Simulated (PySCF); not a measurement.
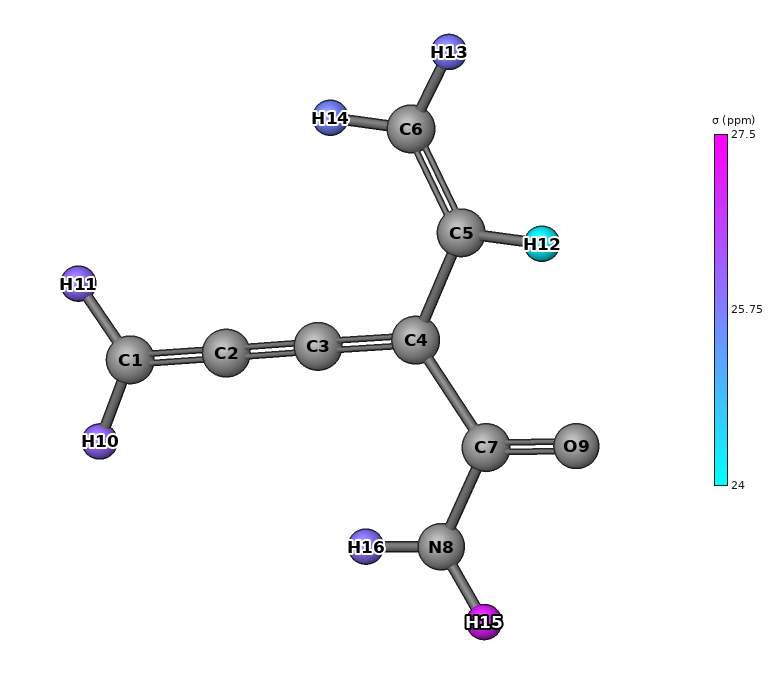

Atoms are coloured by their isotropic NMR shieldings (H only, the others grey). Geometry: an end point of a reaction path computed with GFN2-xTB. Properties computed with GIAO PBE0/pcSseg-1 NMR shielding, non-relativistic, gas phase (PySCF 2.14.0).

Question: Which H atom is the most shielded (lowest chemical shift)?

Answer: H15 (27.04 ppm).

Question: Which H atom is the least shielded (highest chemical shift)?

Answer: H12 (24.22 ppm).

Question: How wide is the range of H shifts?

Answer: 2.82 ppm.

List the isotropic NMR shieldings of the H atoms.

```csv
atom,σ (ppm)
H10,26.06
H11,25.99
H12,24.22
H13,25.77
H14,25.65
H15,27.04
H16,25.87
```

Cost: the PBE0/pcSseg-1 NMR shielding run behind this (16 atoms in its input) took 21 s on one thread of Intel Xeon 6975P-C, with a peak memory of 0.84 GiB. The host was shared with other jobs.
